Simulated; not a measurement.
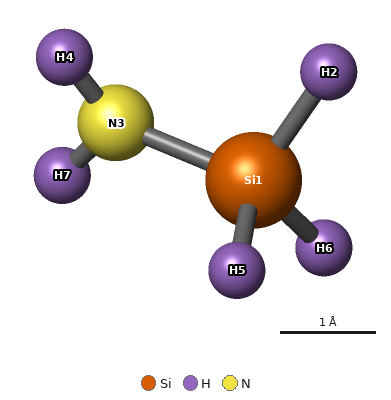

Figure 1. The starting structure (ball-and-stick view, seen at a tilt; atoms are numbered from 1 in the order of the input). Bond lengths as drawn: H–N 0.99 Å, H–Si 1.48 Å and N–Si 1.71 Å.

Run report: SiNH$_{5}$, nudged elastic band

System: SiNH$_{5}$.
Method: RHF/def2-TZVP.

The run did not end well. One setting was made poor on purpose. It belongs to a series of runs on one base structure; here: band between the two ends.

## The program's output
```
Engine: dft, x86_64-unknown-linux-gnu
Functional definition: HF
  exchange = exact_x
  correlation = 0
710 factors; their error is unknown
mean field evaluation 1: about -9422.0460 eV, gradient 3.3e1 eV
mean field evaluation 2: about -9423.7970 eV, gradient 1.8e1 eV
mean field evaluation 4: about -9424.4506 eV, gradient 2.7e-1 eV
mean field evaluation 8: about -9424.6253 eV, gradient 4.2e-1 eV
mean field -9424.62545537 eV, -346.3485972444 hartree, gradient 1.4e-5 eV, S^2 0.000000; 0 other end points of the search recorded, 0 dependent functions left out
the calculation of the forces begins
reference -9424.62545537 eV, -346.3485972444 hartree; 13, 13 occupied and 85, 85 virtual orbitals, 710 factors
710 factors; their error is unknown
mean field evaluation 16: about -9418.9107 eV, gradient 3.6e1 eV
mean field -9421.84044146 eV, -346.2462498709 hartree, gradient 1.8e-5 eV, S^2 0.000000; 0 other end points of the search recorded, 0 dependent functions left out
[... from here on the field's lines of each further geometry are left out, up to the last ...]
NEB iter   1: max|band force component| = 3.720e0 eV/Å  barrier→ = 4.5993 eV  barrier← = 1.8143 eV  Δτ_max = 0.2000 Å  (232 SCF iters)
NEB iter   2: max|band force component| = 1.593e0 eV/Å  barrier→ = 4.6780 eV  barrier← = 1.8930 eV  Δτ_max = 0.2000 Å  (179 SCF iters)
the calculation of the forces begins
reference -9421.66436802 eV, -346.2397792912 hartree; 13, 13 occupied and 85, 85 virtual orbitals, 710 factors
these checks for a lower state are left out or cut short: starts, cluster_reference, orbital_swaps, neighbouring_geometries, increment
710 factors; their error is unknown
mean field -9421.80878267 eV, -346.2450864317 hartree, gradient 2.1e-5 eV, S^2 0.000000; 0 other end points of the search recorded, 0 dependent functions left out
the calculation of the forces begins
reference -9421.80878267 eV, -346.2450864317 hartree; 13, 13 occupied and 85, 85 virtual orbitals, 710 factors
NEB iter   3: max|band force component| = 2.418e0 eV/Å  barrier→ = 4.5832 eV  barrier← = 1.7982 eV  Δτ_max = 0.1012 Å  (179 SCF iters)
```

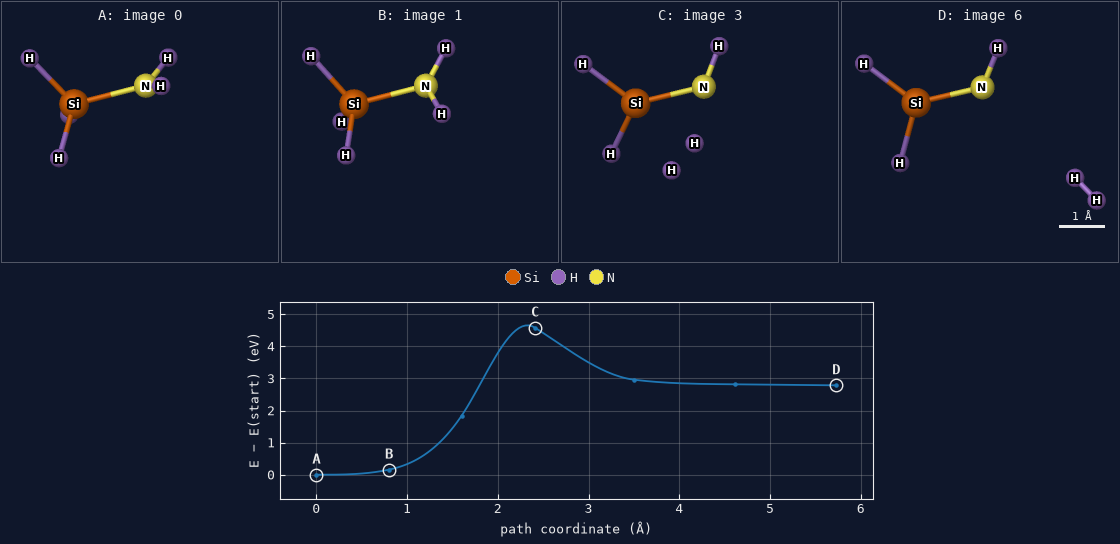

Figure 2. Images of the last band (counted from 0; ball-and-stick, seen at a tilt) above the energy along the path; the line is a cubic interpolation that uses the forces. The highest image is number 3, 4.583 eV above the start and 1.798 eV above the end; the end lies 2.785 eV above the start. The path is 5.73 Å long. The band had not converged after 3 iterations.

```
Unfinished report: {"positions_ang":[[-0.6508026479354577,-0.1312429816943826,-0.16779995423263205],[0.9086496704739561,-0.5552127464898859,1.3994772580343644],[0.7566168129990356,0.48732815278693253,-0.6667730489570569],[1.1093403884829203,-0.21829691425520437,0.5871500816450012],[-1.9126882658590802,0.6453255726921131,0.06419802426217511],[-1.0464849316454978,-1.525005238511814,-0.001127369267794387],[0.8353689834841243,1.2973021554722415,-1.2151239914840575]],"unchecked":["starts","cluster_reference","orbital_swaps","neighbouring_geometries","increment"],"mean_field":{"relativity":"none","state":{"energy":{"ev":-9420.042227389644,"hartree":-346.18016672261666},"converged":true,"gradient_ev":0.000019337410971871512,"stability":{"kind":"minimum","curvature_ev":19.28752829798745},"curvature_floor_ev":0.00030000000000000003,"spin_squared":-3.197442310920451e-14},"others":[],"fillings":{"estimated":0,"unestimated":0,"tried":0,"untried":0,"excluded_magnetic_sites":0},"n_dropped_functions":0,"n_trapped_functions":0,"passes":{"evaluations":5,"products":32},"factors":{"origin":"density fitting in generated functions","count":710,"bound_ev":null},"gradient_stop_ev":0.00009,"reference_kind":"stationary","symmetry":{"irreps":["A"],"axes":[[0.999754144671426,0.01706789808675837,-0.014154047732202565],[-0.01740881353330085,0.9995525564705849,-0.024323241241269302],[0.013732567992484138,0.0245636664205133,0.9996039430035846]],"occupied":[{"A":13},{"A":13}]},"density_repulsion":{"missed_ev":0.000026802549075740724,"excess_ev":0.000026802549075740724,"most_excess_ev":0.000338,"are_drawn_again":false,"n_first_factors":710,"energy_change_ev":0.0,"n_dropped_ends":0},"direct_passes":"host"},"factors":{"origin":"density fitting in generated functions","count":710,"bound_ev":null},"n_frozen":0,"n_occupied":[13,13],"n_virtual":[85,85],"reference":{"ev":-9420.042227389644,"hartree":-346.18016672261666},"total":{"ev":-9420.042227389644,"hartree":-346.18016672261666},"forces_ev_per_angstrom":[[0.33574318224392435,0.9481942749452795,-0.33988800773442623],[0.20112870156769327,0.004384481098919649,-1.0462692354074723],[-1.7844626593543584,-0.5860654056008169,-0.7225415315510412],[0.3416671594340974,-0.7918368215470873,2.6819525886805953],[0.43128431499438635,-0.07886418878262516,-0.08794594521102395],[0.29332114336997245,-0.17494017270393328,0.02083549252914968],[0.18131815774475094,0.6791278325904416,-0.5061433613058216]],"charge_distribution":{"dipole_moment_e_ang":[-0.5975063328458714,0.03482651572962384,-0.06939535459846025],"mulliken_charges_e":[0.5444050082946248,-0.18460925978535547,-0.7510899403958966,0.21160421423696496,-0.035850792872168524,-0.004732652509771285,0.2202734230315666],"lowdin_charges_e":[-0.17552533014006855,0.002583015262697441,-0.05469171099037062,0.1766440438548319,0.006771576445232963,0.0035430300581742458,0.04067537550944289]},"n_threads":2,"memory_gib":2.556818182580173,"seconds":{"hamiltonian":0.284410182,"orbitals":0.0,"second_order":0.0,"solver_start":0.0,"cycles":0.0,"cycle":0.0,"perturbative":0.0,"full_ci_increment":0.0,"forces":0.0}}
this run last wrote the band of iteration 3 to [file]
Error: NEB band did not converge after 3 iterations: max|band force component| = 2.42e0 eV/Å (threshold 3.0e-2); raise `neb.max_iterations` in a new run, which can start from the last band evaluated (`neb.initial_path`, with `crystal.atoms` and `neb.final_atoms` set to its first and last images), add images, or start from endpoints closer to local minima. Where this run's directory can be resumed (`checkpoint.write`), a resume goes on for up to `neb.max_iterations` more; to start a new run from the last band, take its images' positions from the `neb_iteration` event of iteration 3 (`data.images[].positions_ang`), in the event stream of the run that computed that iteration (not this run's, if it was resumed behind it). With `checkpoint.write`, `steps/00-neb/state/checkpoint.json` in the run directory holds the last saved band, under `neb.evaluated.images[].positions_ang` (a band under a hybrid functional on support functions is neither saved nor resumed: `neb.initial_path` says where its path is): check the last entry of `neb.iterations` there, which is earlier than 3 if that iteration was not saved or its write failed. If the band's step has no `state` directory and holds `state.next`, a write was cut short, and the file is under `state.next` instead (behind a loss of power it can be under `state.prev`)
this run wrote the band of iteration 3 to [file] as well, whether or not its events were kept: a new run's `neb.initial_path` can list its `images[].positions_ang`
a run's events are kept only if it was started with --events-out <file>, and are in that file
```

## The last band as extended XYZ (Å, eV, eV/Å)
```
7
Properties=species:S:1:pos:R:3:forces:R:3 image=0 energy=-9424.62545
Si   -0.4998   -0.3330    0.2770    0.0067  -0.0132  -0.0164
H    -0.0711   -0.9566    1.5441   -0.0062   0.0081   0.0024
N     0.8606    0.4127   -0.4438    0.0072   0.0130   0.0091
H     1.4884    0.9705    0.0886   -0.0094  -0.0092  -0.0139
H    -1.6232    0.5816    0.5902    0.0044   0.0012   0.0061
H    -1.0137   -1.3556   -0.6549   -0.0010   0.0008   0.0011
H     0.8587    0.6807   -1.4012   -0.0017  -0.0007   0.0115
7
Properties=species:S:1:pos:R:3:forces:R:3 image=1 energy=-9424.46873
Si   -0.5203   -0.3118    0.2293   -0.2206   0.1772  -0.3376
H     0.0530   -0.7071    1.5120   -0.1485  -0.1768   0.4238
N     0.8133    0.4708   -0.4978   -0.8351  -0.8337   0.6761
H     1.5851    0.4442    0.1280    0.4970   0.6692  -0.7614
H    -1.7097    0.5624    0.3879    0.1110  -0.0135   0.0761
H    -1.0201   -1.5139   -0.4673    0.0680  -0.0398  -0.1008
H     0.7985    1.0556   -1.2921    0.5282   0.2174   0.0239
7
Properties=species:S:1:pos:R:3:forces:R:3 image=2 energy=-9422.78849
Si   -0.5818   -0.2332    0.1444    0.6090  -0.4794   1.5822
H     0.4623   -0.5736    1.3199   -2.5625  -0.2697   0.4413
N     0.7897    0.4764   -0.5144   -1.1888  -0.7066  -0.1882
H     1.3297    0.0751    0.2482    1.8011   2.1343  -2.0583
H    -1.8221    0.6101    0.1659    0.4859  -0.0565   0.4134
H    -1.0765   -1.5621   -0.1852   -0.1472  -0.3320  -0.6160
H     0.8987    1.2075   -1.1789    1.0026  -0.2901   0.4257
7
Properties=species:S:1:pos:R:3:forces:R:3 image=3 energy=-9420.04223
Si   -0.6508   -0.1312   -0.1678    0.3357   0.9482  -0.3399
H     0.9086   -0.5552    1.3995    0.2011   0.0044  -1.0463
N     0.7566    0.4873   -0.6668   -1.7845  -0.5861  -0.7225
H     1.1093   -0.2183    0.5871    0.3417  -0.7918   2.6820
H    -1.9127    0.6453    0.0642    0.4313  -0.0789  -0.0879
H    -1.0465   -1.5250   -0.0011    0.2933  -0.1749   0.0208
H     0.8354    1.2973   -1.2151    0.1813   0.6791  -0.5061
7
Properties=species:S:1:pos:R:3:forces:R:3 image=4 energy=-9421.66437
Si   -0.8840   -0.0946   -0.3933    0.1047   0.5073  -0.3026
H     1.4581   -0.6107    1.7563    0.1044  -0.1522   0.3515
N     0.4929    0.4516   -0.9220   -0.4082  -0.3692  -0.3055
H     1.4819   -0.3346    1.0800    0.1380   0.0168  -0.0286
H    -2.0761    0.7343   -0.1451   -0.1303  -0.1351  -0.0043
H    -1.1167   -1.5064   -0.0781    0.1513   0.0634   0.0906
H     0.6438    1.3605   -1.2979    0.0401   0.0692   0.1989
7
Properties=species:S:1:pos:R:3:forces:R:3 image=5 energy=-9421.80878
Si   -1.1119   -0.0440   -0.4888    0.2220   0.4339  -0.4680
H     2.1597   -0.6891    1.9638   -0.0271  -0.0003  -0.0288
N     0.2951    0.5071   -0.9128   -0.0479  -0.2997   0.2112
H     1.8338   -0.4812    1.3354    0.0633  -0.0057   0.0457
H    -2.3684    0.6974   -0.6271   -0.2459  -0.0440   0.1298
H    -1.3022   -1.4036   -0.0011    0.0674  -0.0905   0.1060
H     0.4939    1.4136   -1.2694   -0.0317   0.0064   0.0040
7
Properties=species:S:1:pos:R:3:forces:R:3 image=6 energy=-9421.84044
Si   -1.3358   -0.0203   -0.6000    0.0019   0.0001   0.0017
H     2.6858   -0.6691    1.9183    0.0014  -0.0003  -0.0003
N     0.1452    0.4866   -0.5738    0.0028   0.0046  -0.0020
H     2.2073   -0.4571    1.3999    0.0000  -0.0006  -0.0001
H    -2.5135    0.6213   -1.2115   -0.0012  -0.0021  -0.0024
H    -1.6820   -1.2875    0.0445   -0.0048  -0.0013   0.0012
H     0.4931    1.3263   -0.9775   -0.0002  -0.0004   0.0019
```

The run was set up as follows.

## Input file
```yaml
crystal:
  periodic: [false, false, false]
  atoms:
    - { symbol: Si, position_ang: [-0.499755, -0.332993, 0.276967] }
    - { symbol: H, position_ang: [-0.071083, -0.956592, 1.544123] }
    - { symbol: "N", position_ang: [0.860607, 0.412693, -0.44384] }
    - { symbol: H, position_ang: [1.48842, 0.97046, 0.088595] }
    - { symbol: H, position_ang: [-1.623228, 0.581576, 0.590216] }
    - { symbol: H, position_ang: [-1.013655, -1.355637, -0.654872] }
    - { symbol: H, position_ang: [0.858694, 0.680691, -1.401188] }
basis:
  gaussian: { orbitals: def2-TZVP }
hamiltonian:
  xc: hf
neb:
  order_check: false
  images: 5
  f_tol: 0.03
  max_iterations: 3
  final_atoms:
    - { symbol: Si, position_ang: [-1.33579839, -0.02029907, -0.60002897] }
    - { symbol: H, position_ang: [2.68576886, -0.6691166, 1.91828535] }
    - { symbol: "N", position_ang: [0.14523619, 0.48659946, -0.57375056] }
    - { symbol: H, position_ang: [2.20725272, -0.4570626, 1.39991859] }
    - { symbol: H, position_ang: [-2.51352266, 0.62133751, -1.21147666] }
    - { symbol: H, position_ang: [-1.68199085, -1.28754152, 0.04454774] }
    - { symbol: H, position_ang: [0.49305412, 1.32628083, -0.97749449] }
  initial_path:
    images:
      - { positions_ang: [[-0.499755, -0.332993, 0.276967], [-0.071083, -0.956592, 1.544123], [0.860607, 0.412693, -0.44384], [1.48842, 0.97046, 0.088595], [-1.623228, 0.581576, 0.590216], [-1.013655, -1.355637, -0.654872], [0.858694, 0.680691, -1.401188]] }
      - { positions_ang: [[-0.5442869, -0.27844053, 0.17550873], [0.17518494, -0.78786062, 1.46108927], [0.83230744, 0.45713433, -0.47021206], [1.39989725, 0.65418382, 0.27108794], [-1.69843726, 0.5698571, 0.51787834], [-1.04754783, -1.40975167, -0.55186236], [0.88288235, 0.79507557, -1.40348886]] }
      - { positions_ang: [[-0.5888188, -0.22388805, 0.07405045], [0.42145289, -0.61912924, 1.37805554], [0.80400789, 0.50157567, -0.49658412], [1.3113745, 0.33790764, 0.45358089], [-1.77364651, 0.5581382, 0.44554069], [-1.08144067, -1.46386635, -0.44885272], [0.9070707, 0.90946013, -1.40578973]] }
      - { positions_ang: [[-0.63335069, -0.16933558, -0.02740782], [0.66772083, -0.45039786, 1.29502181], [0.77570833, 0.546017, -0.52295618], [1.22285175, 0.02163146, 0.63607383], [-1.84885577, 0.5464193, 0.37320303], [-1.1153335, -1.51798102, -0.34584308], [0.93125906, 1.0238447, -1.40809059]] }
      - { positions_ang: [[-0.86749992, -0.11965674, -0.21828154], [1.34040351, -0.52330411, 1.50277632], [0.56555095, 0.52621116, -0.53988764], [1.55098541, -0.13793323, 0.89068875], [-2.0704114, 0.57139204, -0.15502353], [-1.30421929, -1.44116786, -0.21571281], [0.78519074, 1.12465674, -1.26455856]] }
      - { positions_ang: [[-1.10164916, -0.06997791, -0.40915526], [2.01308619, -0.59621035, 1.71053084], [0.35539357, 0.50640531, -0.5568191], [1.87911907, -0.29749792, 1.14530367], [-2.29196703, 0.59636477, -0.6832501], [-1.49310507, -1.36435469, -0.08558253], [0.63912243, 1.22546879, -1.12102652]] }
      - { positions_ang: [[-1.33579839, -0.02029907, -0.60002897], [2.68576886, -0.6691166, 1.91828535], [0.14523619, 0.48659946, -0.57375056], [2.20725272, -0.4570626, 1.39991859], [-2.51352266, 0.62133751, -1.21147666], [-1.68199085, -1.28754152, 0.04454774], [0.49305412, 1.32628083, -0.97749449]] }
```

Launch command:
```bash
dft run input.yaml --threads 2 --pin off --max-ram 3072MiB --backend cpu --events-out ev --progress --plain --runs-dir out
```

## What the run reported

| quantity | value |
| --- | --- |
| outcome | not converged |
| highest image above the start (band not converged) | 4.583 eV |
| highest image above the end | 1.798 eV |
| hardware | 2 threads of Intel Xeon (Granite Rapids), 16 GiB of memory available, shared host |
| wall time | 5.8 s (CPU time 9.7 s) |
| peak memory | 0.16 GiB |

## Diagnosis

The run did not converge: “NEB band did not converge after 3 iterations: max|band force component| = 2.42e0 eV/Å (threshold 3.0e-2); raise `neb.max_iterations` in a new run, which can start from the last band evaluated (`neb.initial_path`, with `crystal.atoms` and `neb.final_atoms` set to its first and last images), add images, or start from endpoints closer to local minima …” Its last values aren't those of a finished run. A deliberately poor setting: few iterations.
